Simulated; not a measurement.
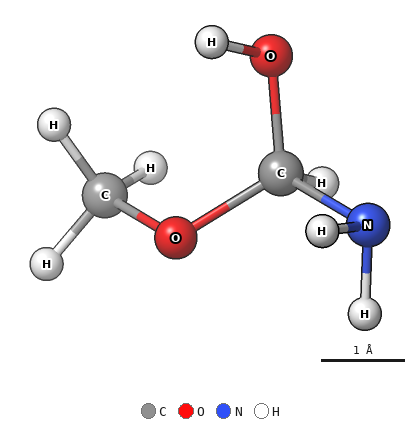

**Figure 1.** The input geometry (ball-and-stick view, seen at a tilt).

**C$_{2}$H$_{7}$NO$_{2}$: molecular dynamics (part 1 of 5)**

C$_{2}$H$_{7}$NO$_{2}$, SMILES COC(N)O, computed with RKS PBE-D4/STO-3G.

It belongs to a series of runs on one base structure; here: dynamics from the last frame of an earlier run.

## Input file
```yaml
crystal:
  periodic: [false, false, false]
  atoms:
    - { symbol: C, position_ang: [-1.621388, 0.574595, -0.095504] }
    - { symbol: O, position_ang: [-0.657046, -0.459218, 0.400498] }
    - { symbol: C, position_ang: [0.669047, -0.083816, -0.200771] }
    - { symbol: "N", position_ang: [1.705726, -1.244213, 0.083323] }
    - { symbol: O, position_ang: [1.144413, 1.246754, 0.063396] }
    - { symbol: H, position_ang: [-1.401292, 0.978324, -1.1311] }
    - { symbol: H, position_ang: [-1.649547, 1.434031, 0.632846] }
    - { symbol: H, position_ang: [-2.587825, 0.052658, 0.025704] }
    - { symbol: H, position_ang: [0.629772, -0.056871, -1.345345] }
    - { symbol: H, position_ang: [1.144275, -2.145638, -0.263628] }
    - { symbol: H, position_ang: [1.579826, -1.403994, 1.133698] }
    - { symbol: H, position_ang: [0.911157, 1.397684, 1.089371] }
basis:
  gaussian: { orbitals: STO-3G }
hamiltonian:
  xc: pbe
  dispersion: d4
md:
  timestep: 0.5
  n_steps: 266
  ensemble: nvt_nose_hoover
  temperature: 700.0
  initial_velocities: maxwell_boltzmann
  seed: 651752
  nose_hoover: { tau: 100.0, chain_length: 3 }
scf:
  lower_state_search: "off"
```

Run on 1 thread of AMD EPYC (Zen 3), 176 GiB of memory available, shared host.

Run as:
```bash
dft run input.yaml --threads 1 --pin off --max-ram 2048MiB --backend cpu --events-out ev --progress --plain --runs-dir out
```

## Log
```
Engine: dft, x86_64-unknown-linux-gnu
Functional definition: PBE
  parameter kappa = 0.804
  parameter beta = 0.06672455060314922
  exchange = pbe_x(kappa = kappa, mu = beta*pi^2/3)
  correlation = pbe_c(beta = beta)
these checks for a lower state are left out or cut short: stability, starts, cluster_reference, orbital_swaps, neighbouring_geometries, increment
496 factors; integrals over basis functions are off by at most 9.0e-6 eV
mean field evaluation 1: about -7657.7166 eV, gradient 2.5e1 eV
mean field evaluation 2: about -7654.4457 eV, gradient 4.4e1 eV
mean field evaluation 4: about -7659.6475 eV, gradient 1.3e0 eV
mean field evaluation 8: about -7659.5037 eV, gradient 5.6e-2 eV
mean field evaluation 16: about -7659.5037 eV, gradient 9.1e-6 eV
mean field -7659.50373180 eV, -281.4815703456 hartree, gradient 9.1e-6 eV, S^2 0.000000; 0 other end points of the search recorded, 0 dependent functions left out
the calculation of the forces begins
reference -7659.50375526 eV, -281.4815712077 hartree; 21, 21 occupied and 11, 11 virtual orbitals, 496 factors
md step     0: t =     0.00 fs  T =   700.0 K  F+E_penalty+E_count = -7659.68754607 eV  E_kin = 0.904820 eV  conserved = -7658.78272608 eV  (14 SCF iters)
these checks for a lower state are left out or cut short: stability, starts, cluster_reference, orbital_swaps, neighbouring_geometries, increment
496 factors; integrals over basis functions are off by at most 9.3e-6 eV
mean field -7659.52441473 eV, -281.4823304290 hartree, gradient 4.2e-6 eV, S^2 0.000000; 0 other end points of the search recorded, 0 dependent functions left out
the calculation of the forces begins
reference -7659.52443818 eV, -281.4823312909 hartree; 21, 21 occupied and 11, 11 virtual orbitals, 496 factors
md step     1: t =     0.50 fs  T =   715.5 K  F+E_penalty+E_count = -7659.70839260 eV  E_kin = 0.924899 eV  conserved = -7658.78349388 eV  (20 SCF iters, 3 dispersion substeps)
[... from here on the SCF iterations and repeated set-up lines of each step are left out, up to the last step ...]
md step     2: t =     1.00 fs  T =   703.2 K  F+E_penalty+E_count = -7659.69265514 eV  E_kin = 0.909021 eV  conserved = -7658.78363323 eV  (20 SCF iters, 3 dispersion substeps)
md step     3: t =     1.50 fs  T =   662.6 K  F+E_penalty+E_count = -7659.63932687 eV  E_kin = 0.856441 eV  conserved = -7658.78288440 eV  (20 SCF iters, 3 dispersion substeps)
md step     4: t =     2.00 fs  T =   603.3 K  F+E_penalty+E_count = -7659.56121998 eV  E_kin = 0.779871 eV  conserved = -7658.78134865 eV  (20 SCF iters, 3 dispersion substeps)
md step     5: t =     2.50 fs  T =   544.0 K  F+E_penalty+E_count = -7659.48281649 eV  E_kin = 0.703151 eV  conserved = -7658.77967128 eV  (20 SCF iters, 3 dispersion substeps)
md step     6: t =     3.00 fs  T =   503.9 K  F+E_penalty+E_count = -7659.43011498 eV  E_kin = 0.651339 eV  conserved = -7658.77879491 eV  (20 SCF iters, 3 dispersion substeps)
md step     7: t =     3.50 fs  T =   493.0 K  F+E_penalty+E_count = -7659.41652351 eV  E_kin = 0.637289 eV  conserved = -7658.77927492 eV  (20 SCF iters, 3 dispersion substeps)
md step     8: t =     4.00 fs  T =   506.0 K  F+E_penalty+E_count = -7659.43476717 eV  E_kin = 0.654065 eV  conserved = -7658.78077370 eV  (20 SCF iters, 3 dispersion substeps)
md step     9: t =     4.50 fs  T =   525.8 K  F+E_penalty+E_count = -7659.46186150 eV  E_kin = 0.679635 eV  conserved = -7658.78234013 eV  (20 SCF iters, 3 dispersion substeps)
md step    10: t =     5.00 fs  T =   534.0 K  F+E_penalty+E_count = -7659.47325699 eV  E_kin = 0.690273 eV  conserved = -7658.78314780 eV  (20 SCF iters, 3 dispersion substeps)
md step    11: t =     5.50 fs  T =   520.5 K  F+E_penalty+E_count = -7659.45556442 eV  E_kin = 0.672847 eV  conserved = -7658.78294015 eV  (20 SCF iters, 3 dispersion substeps)
md step    12: t =     6.00 fs  T =   486.9 K  F+E_penalty+E_count = -7659.41102778 eV  E_kin = 0.629360 eV  conserved = -7658.78195601 eV  (20 SCF iters, 3 dispersion substeps)
md step    13: t =     6.50 fs  T =   444.1 K  F+E_penalty+E_count = -7659.35428083 eV  E_kin = 0.573981 eV  conserved = -7658.78065622 eV  (20 SCF iters, 3 dispersion substeps)
md step    14: t =     7.00 fs  T =   407.1 K  F+E_penalty+E_count = -7659.30527931 eV  E_kin = 0.526192 eV  conserved = -7658.77951752 eV  (20 SCF iters, 3 dispersion substeps)
md step    15: t =     7.50 fs  T =   389.4 K  F+E_penalty+E_count = -7659.28171898 eV  E_kin = 0.503313 eV  conserved = -7658.77891508 eV  (20 SCF iters, 3 dispersion substeps)
md step    16: t =     8.00 fs  T =   398.1 K  F+E_penalty+E_count = -7659.29300485 eV  E_kin = 0.514566 eV  conserved = -7658.77903730 eV  (20 SCF iters, 3 dispersion substeps)
md step    17: t =     8.50 fs  T =   431.8 K  F+E_penalty+E_count = -7659.33721645 eV  E_kin = 0.558086 eV  conserved = -7658.77983492 eV  (20 SCF iters, 3 dispersion substeps)
md step    18: t =     9.00 fs  T =   480.9 K  F+E_penalty+E_count = -7659.40183942 eV  E_kin = 0.621620 eV  conserved = -7658.78105176 eV  (20 SCF iters, 3 dispersion substeps)
md step    19: t =     9.50 fs  T =   531.1 K  F+E_penalty+E_count = -7659.46782626 eV  E_kin = 0.686498 eV  conserved = -7658.78231239 eV  (20 SCF iters, 3 dispersion substeps)
md step    20: t =    10.00 fs  T =   567.5 K  F+E_penalty+E_count = -7659.51559727 eV  E_kin = 0.733538 eV  conserved = -7658.78321726 eV  (20 SCF iters, 3 dispersion substeps)
md step    21: t =    10.50 fs  T =   579.7 K  F+E_penalty+E_count = -7659.53144798 eV  E_kin = 0.749378 eV  conserved = -7658.78341639 eV  (20 SCF iters, 3 dispersion substeps)
md step    22: t =    11.00 fs  T =   566.2 K  F+E_penalty+E_count = -7659.51299134 eV  E_kin = 0.731806 eV  conserved = -7658.78272686 eV  (20 SCF iters, 3 dispersion substeps)
md step    23: t =    11.50 fs  T =   535.4 K  F+E_penalty+E_count = -7659.47168533 eV  E_kin = 0.692106 eV  conserved = -7658.78131567 eV  (20 SCF iters, 3 dispersion substeps)
md step    24: t =    12.00 fs  T =   504.3 K  F+E_penalty+E_count = -7659.42978310 eV  E_kin = 0.651906 eV  conserved = -7658.77980433 eV  (20 SCF iters, 3 dispersion substeps)
md step    25: t =    12.50 fs  T =   490.2 K  F+E_penalty+E_count = -7659.41057929 eV  E_kin = 0.633669 eV  conserved = -7658.77903054 eV  (20 SCF iters, 3 dispersion substeps)
md step    26: t =    13.00 fs  T =   501.8 K  F+E_penalty+E_count = -7659.42583765 eV  E_kin = 0.648681 eV  conserved = -7658.77947817 eV  (20 SCF iters, 3 dispersion substeps)
md step    27: t =    13.50 fs  T =   534.1 K  F+E_penalty+E_count = -7659.46870303 eV  E_kin = 0.690373 eV  conserved = -7658.78087086 eV  (20 SCF iters, 3 dispersion substeps)
md step    28: t =    14.00 fs  T =   571.1 K  F+E_penalty+E_count = -7659.51778767 eV  E_kin = 0.738181 eV  conserved = -7658.78239115 eV  (20 SCF iters, 3 dispersion substeps)
md step    29: t =    14.50 fs  T =   595.0 K  F+E_penalty+E_count = -7659.54933201 eV  E_kin = 0.769091 eV  conserved = -7658.78328882 eV  (20 SCF iters, 3 dispersion substeps)
md step    30: t =    15.00 fs  T =   594.7 K  F+E_penalty+E_count = -7659.54870955 eV  E_kin = 0.768752 eV  conserved = -7658.78328048 eV  (20 SCF iters, 3 dispersion substeps)
md step    31: t =    15.50 fs  T =   569.6 K  F+E_penalty+E_count = -7659.51519292 eV  E_kin = 0.736267 eV  conserved = -7658.78252410 eV  (20 SCF iters, 3 dispersion substeps)
md step    32: t =    16.00 fs  T =   527.9 K  F+E_penalty+E_count = -7659.45989911 eV  E_kin = 0.682361 eV  conserved = -7658.78140212 eV  (20 SCF iters, 3 dispersion substeps)
md step    33: t =    16.50 fs  T =   482.6 K  F+E_penalty+E_count = -7659.39997806 eV  E_kin = 0.623762 eV  conserved = -7658.78033383 eV  (20 SCF iters, 3 dispersion substeps)
md step    34: t =    17.00 fs  T =   446.2 K  F+E_penalty+E_count = -7659.35199658 eV  E_kin = 0.576698 eV  conserved = -7658.77965873 eV  (19 SCF iters, 3 dispersion substeps)
md step    35: t =    17.50 fs  T =   426.7 K  F+E_penalty+E_count = -7659.32649259 eV  E_kin = 0.551527 eV  conserved = -7658.77956377 eV  (19 SCF iters, 3 dispersion substeps)
md step    36: t =    18.00 fs  T =   425.3 K  F+E_penalty+E_count = -7659.32494554 eV  E_kin = 0.549736 eV  conserved = -7658.78005157 eV  (20 SCF iters, 3 dispersion substeps)
md step    37: t =    18.50 fs  T =   436.2 K  F+E_penalty+E_count = -7659.33968074 eV  E_kin = 0.563818 eV  conserved = -7658.78096153 eV  (20 SCF iters, 3 dispersion substeps)
md step    38: t =    19.00 fs  T =   448.5 K  F+E_penalty+E_count = -7659.35643440 eV  E_kin = 0.579794 eV  conserved = -7658.78201415 eV  (20 SCF iters, 3 dispersion substeps)
md step    39: t =    19.50 fs  T =   450.1 K  F+E_penalty+E_count = -7659.35891629 eV  E_kin = 0.581735 eV  conserved = -7658.78284520 eV  (20 SCF iters, 3 dispersion substeps)
md step    40: t =    20.00 fs  T =   431.4 K  F+E_penalty+E_count = -7659.33467690 eV  E_kin = 0.557569 eV  conserved = -7658.78306717 eV  (20 SCF iters, 3 dispersion substeps)
md step    41: t =    20.50 fs  T =   390.6 K  F+E_penalty+E_count = -7659.28111780 eV  E_kin = 0.504944 eV  conserved = -7658.78241872 eV  (20 SCF iters, 3 dispersion substeps)
md step    42: t =    21.00 fs  T =   336.3 K  F+E_penalty+E_count = -7659.20920828 eV  E_kin = 0.434716 eV  conserved = -7658.78100046 eV  (20 SCF iters, 3 dispersion substeps)
md step    43: t =    21.50 fs  T =   285.3 K  F+E_penalty+E_count = -7659.14145428 eV  E_kin = 0.368782 eV  conserved = -7658.77941595 eV  (20 SCF iters, 3 dispersion substeps)
md step    44: t =    22.00 fs  T =   255.9 K  F+E_penalty+E_count = -7659.10240598 eV  E_kin = 0.330827 eV  conserved = -7658.77853856 eV  (20 SCF iters, 3 dispersion substeps)
md step    45: t =    22.50 fs  T =   258.2 K  F+E_penalty+E_count = -7659.10552849 eV  E_kin = 0.333800 eV  conserved = -7658.77890471 eV  (20 SCF iters, 3 dispersion substeps)
md step    46: t =    23.00 fs  T =   288.2 K  F+E_penalty+E_count = -7659.14532274 eV  E_kin = 0.372484 eV  conserved = -7658.78025544 eV  (20 SCF iters, 3 dispersion substeps)
md step    47: t =    23.50 fs  T =   330.4 K  F+E_penalty+E_count = -7659.20116397 eV  E_kin = 0.427124 eV  conserved = -7658.78174152 eV  (20 SCF iters, 3 dispersion substeps)
md step    48: t =    24.00 fs  T =   367.8 K  F+E_penalty+E_count = -7659.24991429 eV  E_kin = 0.475371 eV  conserved = -7658.78257851 eV  (20 SCF iters, 3 dispersion substeps)
md step    49: t =    24.50 fs  T =   389.8 K  F+E_penalty+E_count = -7659.27792102 eV  E_kin = 0.503839 eV  conserved = -7658.78249080 eV  (20 SCF iters, 3 dispersion substeps)
md step    50: t =    25.00 fs  T =   396.7 K  F+E_penalty+E_count = -7659.28563543 eV  E_kin = 0.512748 eV  conserved = -7658.78169656 eV  (20 SCF iters, 3 dispersion substeps)
md step    51: t =    25.50 fs  T =   397.0 K  F+E_penalty+E_count = -7659.28463968 eV  E_kin = 0.513206 eV  conserved = -7658.78065835 eV  (20 SCF iters, 3 dispersion substeps)
md step    52: t =    26.00 fs  T =   402.6 K  F+E_penalty+E_count = -7659.29063415 eV  E_kin = 0.520449 eV  conserved = -7658.77983958 eV  (20 SCF iters, 3 dispersion substeps)
md step    53: t =    26.50 fs  T =   423.0 K  F+E_penalty+E_count = -7659.31619633 eV  E_kin = 0.546770 eV  conserved = -7658.77953745 eV  (20 SCF iters, 3 dispersion substeps)
md step    54: t =    27.00 fs  T =   461.7 K  F+E_penalty+E_count = -7659.36602195 eV  E_kin = 0.596823 eV  conserved = -7658.77981034 eV  (20 SCF iters, 3 dispersion substeps)
md step    55: t =    27.50 fs  T =   515.6 K  F+E_penalty+E_count = -7659.43580276 eV  E_kin = 0.666452 eV  conserved = -7658.78052650 eV  (20 SCF iters, 3 dispersion substeps)
md step    56: t =    28.00 fs  T =   575.9 K  F+E_penalty+E_count = -7659.51413154 eV  E_kin = 0.744471 eV  conserved = -7658.78147649 eV  (20 SCF iters, 3 dispersion substeps)
md step    57: t =    28.50 fs  T =   631.3 K  F+E_penalty+E_count = -7659.58588588 eV  E_kin = 0.815991 eV  conserved = -7658.78242652 eV  (20 SCF iters, 3 dispersion substeps)
md step    58: t =    29.00 fs  T =   670.2 K  F+E_penalty+E_count = -7659.63611302 eV  E_kin = 0.866305 eV  conserved = -7658.78311761 eV  (20 SCF iters, 3 dispersion substeps)
md step    59: t =    29.50 fs  T =   684.8 K  F+E_penalty+E_count = -7659.65431136 eV  E_kin = 0.885165 eV  conserved = -7658.78326842 eV  (20 SCF iters, 3 dispersion substeps)
md step    60: t =    30.00 fs  T =   673.9 K  F+E_penalty+E_count = -7659.63879986 eV  E_kin = 0.871048 eV  conserved = -7658.78269088 eV  (20 SCF iters, 3 dispersion substeps)
md step    61: t =    30.50 fs  T =   644.8 K  F+E_penalty+E_count = -7659.59925109 eV  E_kin = 0.833471 eV  conserved = -7658.78151484 eV  (20 SCF iters, 3 dispersion substeps)
md step    62: t =    31.00 fs  T =   611.6 K  F+E_penalty+E_count = -7659.55428853 eV  E_kin = 0.790505 eV  conserved = -7658.78028060 eV  (20 SCF iters, 3 dispersion substeps)
md step    63: t =    31.50 fs  T =   588.5 K  F+E_penalty+E_count = -7659.52308664 eV  E_kin = 0.760634 eV  conserved = -7658.77968330 eV  (19 SCF iters, 3 dispersion substeps)
md step    64: t =    32.00 fs  T =   582.4 K  F+E_penalty+E_count = -7659.51494973 eV  E_kin = 0.752834 eV  conserved = -7658.78006947 eV  (20 SCF iters, 3 dispersion substeps)
md step    65: t =    32.50 fs  T =   589.3 K  F+E_penalty+E_count = -7659.52419497 eV  E_kin = 0.761737 eV  conserved = -7658.78114354 eV  (20 SCF iters, 3 dispersion substeps)
md step    66: t =    33.00 fs  T =   597.0 K  F+E_penalty+E_count = -7659.53451181 eV  E_kin = 0.771747 eV  conserved = -7658.78219796 eV  (20 SCF iters, 3 dispersion substeps)
md step    67: t =    33.50 fs  T =   593.5 K  F+E_penalty+E_count = -7659.52954436 eV  E_kin = 0.767114 eV  conserved = -7658.78261977 eV  (20 SCF iters, 3 dispersion substeps)
md step    68: t =    34.00 fs  T =   573.3 K  F+E_penalty+E_count = -7659.50230657 eV  E_kin = 0.741022 eV  conserved = -7658.78222330 eV  (20 SCF iters, 3 dispersion substeps)
md step    69: t =    34.50 fs  T =   540.6 K  F+E_penalty+E_count = -7659.45831961 eV  E_kin = 0.698735 eV  conserved = -7658.78124606 eV  (20 SCF iters, 3 dispersion substeps)
md step    70: t =    35.00 fs  T =   506.3 K  F+E_penalty+E_count = -7659.41220841 eV  E_kin = 0.654399 eV  conserved = -7658.78015843 eV  (20 SCF iters, 3 dispersion substeps)
md step    71: t =    35.50 fs  T =   482.8 K  F+E_penalty+E_count = -7659.38053618 eV  E_kin = 0.624116 eV  conserved = -7658.77942977 eV  (20 SCF iters, 3 dispersion substeps)
md step    72: t =    36.00 fs  T =   478.7 K  F+E_penalty+E_count = -7659.37450168 eV  E_kin = 0.618831 eV  conserved = -7658.77933228 eV  (20 SCF iters, 3 dispersion substeps)
md step    73: t =    36.50 fs  T =   495.2 K  F+E_penalty+E_count = -7659.39565157 eV  E_kin = 0.640145 eV  conserved = -7658.77983969 eV  (20 SCF iters, 3 dispersion substeps)
md step    74: t =    37.00 fs  T =   526.4 K  F+E_penalty+E_count = -7659.43612513 eV  E_kin = 0.680476 eV  conserved = -7658.78069739 eV  (20 SCF iters, 3 dispersion substeps)
md step    75: t =    37.50 fs  T =   562.2 K  F+E_penalty+E_count = -7659.48246592 eV  E_kin = 0.726697 eV  conserved = -7658.78158957 eV  (20 SCF iters, 3 dispersion substeps)
md step    76: t =    38.00 fs  T =   591.8 K  F+E_penalty+E_count = -7659.52057744 eV  E_kin = 0.764967 eV  conserved = -7658.78225841 eV  (20 SCF iters, 3 dispersion substeps)
md step    77: t =    38.50 fs  T =   607.3 K  F+E_penalty+E_count = -7659.53995826 eV  E_kin = 0.784951 eV  conserved = -7658.78252229 eV  (20 SCF iters, 3 dispersion substeps)
md step    78: t =    39.00 fs  T =   605.6 K  F+E_penalty+E_count = -7659.53671987 eV  E_kin = 0.782846 eV  conserved = -7658.78227261 eV  (20 SCF iters, 3 dispersion substeps)
md step    79: t =    39.50 fs  T =   590.3 K  F+E_penalty+E_count = -7659.51522778 eV  E_kin = 0.762965 eV  conserved = -7658.78153965 eV  (20 SCF iters, 3 dispersion substeps)
md step    80: t =    40.00 fs  T =   570.1 K  F+E_penalty+E_count = -7659.48735705 eV  E_kin = 0.736906 eV  conserved = -7658.78058817 eV  (20 SCF iters, 3 dispersion substeps)
md step    81: t =    40.50 fs  T =   556.4 K  F+E_penalty+E_count = -7659.46814478 eV  E_kin = 0.719248 eV  conserved = -7658.77987728 eV  (20 SCF iters, 3 dispersion substeps)
md step    82: t =    41.00 fs  T =   557.5 K  F+E_penalty+E_count = -7659.46867179 eV  E_kin = 0.720680 eV  conserved = -7658.77981462 eV  (20 SCF iters, 3 dispersion substeps)
md step    83: t =    41.50 fs  T =   574.1 K  F+E_penalty+E_count = -7659.48989835 eV  E_kin = 0.742109 eV  conserved = -7658.78047711 eV  (20 SCF iters, 3 dispersion substeps)
md step    84: t =    42.00 fs  T =   598.5 K  F+E_penalty+E_count = -7659.52152495 eV  E_kin = 0.773569 eV  conserved = -7658.78154798 eV  (20 SCF iters, 3 dispersion substeps)
md step    85: t =    42.50 fs  T =   618.0 K  F+E_penalty+E_count = -7659.54684375 eV  E_kin = 0.798881 eV  conserved = -7658.78250053 eV  (20 SCF iters, 3 dispersion substeps)
md step    86: t =    43.00 fs  T =   621.6 K  F+E_penalty+E_count = -7659.55085125 eV  E_kin = 0.803479 eV  conserved = -7658.78288031 eV  (20 SCF iters, 3 dispersion substeps)
md step    87: t =    43.50 fs  T =   604.5 K  F+E_penalty+E_count = -7659.52736799 eV  E_kin = 0.781341 eV  conserved = -7658.78250121 eV  (20 SCF iters, 3 dispersion substeps)
md step    88: t =    44.00 fs  T =   570.9 K  F+E_penalty+E_count = -7659.48202232 eV  E_kin = 0.737927 eV  conserved = -7658.78150345 eV  (20 SCF iters, 3 dispersion substeps)
md step    89: t =    44.50 fs  T =   532.3 K  F+E_penalty+E_count = -7659.43009833 eV  E_kin = 0.688092 eV  conserved = -7658.78029872 eV  (20 SCF iters, 3 dispersion substeps)
md step    90: t =    45.00 fs  T =   502.7 K  F+E_penalty+E_count = -7659.39009890 eV  E_kin = 0.649810 eV  conserved = -7658.77942102 eV  (20 SCF iters, 3 dispersion substeps)
md step    91: t =    45.50 fs  T =   492.1 K  F+E_penalty+E_count = -7659.37546650 eV  E_kin = 0.636131 eV  conserved = -7658.77928446 eV  (20 SCF iters, 3 dispersion substeps)
md step    92: t =    46.00 fs  T =   502.2 K  F+E_penalty+E_count = -7659.38825584 eV  E_kin = 0.649087 eV  conserved = -7658.77994616 eV  (20 SCF iters, 3 dispersion substeps)
md step    93: t =    46.50 fs  T =   525.1 K  F+E_penalty+E_count = -7659.41818057 eV  E_kin = 0.678727 eV  conserved = -7658.78109701 eV  (20 SCF iters, 3 dispersion substeps)
md step    94: t =    47.00 fs  T =   547.4 K  F+E_penalty+E_count = -7659.44732016 eV  E_kin = 0.707629 eV  conserved = -7658.78225046 eV  (20 SCF iters, 3 dispersion substeps)
md step    95: t =    47.50 fs  T =   555.6 K  F+E_penalty+E_count = -7659.45761727 eV  E_kin = 0.718146 eV  conserved = -7658.78298137 eV  (20 SCF iters, 3 dispersion substeps)
md step    96: t =    48.00 fs  T =   540.8 K  F+E_penalty+E_count = -7659.43765036 eV  E_kin = 0.699079 eV  conserved = -7658.78303657 eV  (20 SCF iters, 3 dispersion substeps)
md step    97: t =    48.50 fs  T =   502.7 K  F+E_penalty+E_count = -7659.38673756 eV  E_kin = 0.649749 eV  conserved = -7658.78237193 eV  (20 SCF iters, 3 dispersion substeps)
md step    98: t =    49.00 fs  T =   449.2 K  F+E_penalty+E_count = -7659.31555407 eV  E_kin = 0.580587 eV  conserved = -7658.78119899 eV  (20 SCF iters, 3 dispersion substeps)
md step    99: t =    49.50 fs  T =   394.3 K  F+E_penalty+E_count = -7659.24265590 eV  E_kin = 0.509679 eV  conserved = -7658.77997178 eV  (20 SCF iters, 3 dispersion substeps)
md step   100: t =    50.00 fs  T =   352.6 K  F+E_penalty+E_count = -7659.18731925 eV  E_kin = 0.455788 eV  conserved = -7658.77921398 eV  (20 SCF iters, 3 dispersion substeps)
md step   101: t =    50.50 fs  T =   333.1 K  F+E_penalty+E_count = -7659.16144236 eV  E_kin = 0.430526 eV  conserved = -7658.77924218 eV  (20 SCF iters, 3 dispersion substeps)
md step   102: t =    51.00 fs  T =   335.4 K  F+E_penalty+E_count = -7659.16464294 eV  E_kin = 0.433602 eV  conserved = -7658.78000694 eV  (20 SCF iters, 3 dispersion substeps)
md step   103: t =    51.50 fs  T =   350.8 K  F+E_penalty+E_count = -7659.18495251 eV  E_kin = 0.453432 eV  conserved = -7658.78115634 eV  (20 SCF iters, 3 dispersion substeps)
md step   104: t =    52.00 fs  T =   365.5 K  F+E_penalty+E_count = -7659.20427619 eV  E_kin = 0.472412 eV  conserved = -7658.78221277 eV  (20 SCF iters, 3 dispersion substeps)
```

The PBE-D4/STO-3G dynamics run behind this (12 atoms in its input) took 7.5 min of wall time on one thread of AMD EPYC 7R43 (Zen 3). The machine was shared with other jobs. The program was a development build.
